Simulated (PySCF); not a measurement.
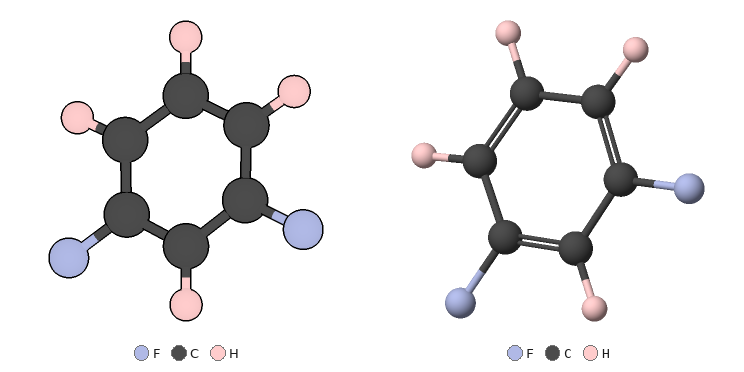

Two views of one molecule.

The geometry was computed by an optimisation with PBE0-D3(BJ)/def2-TZVP. No frequency run is at hand to confirm it as a minimum.

> Give the formula.

C6H4F2, 12 atoms: 6 carbon, 4 hydrogen and 2 fluorine.

> How many bonds of each kind are drawn?

6 C–C, 4 C–H, 2 C–F.

> Name some functional groups or characteristic bonds that it holds.

Among them: C–F bond.

> What is its SMILES?

Fc1cccc(F)c1

> Describe its rings.

Independent rings (smallest set): 1 of 6 members, 1 of them aromatic.

Run time: the PBE0-D3(BJ)/def2-TZVP geometry optimisation behind this (12 atoms in its input) took 3.7 min of wall time on 2 threads of Intel Xeon Platinum 8259CL, with a peak memory of 1.6 GiB. The host was shared with other jobs.
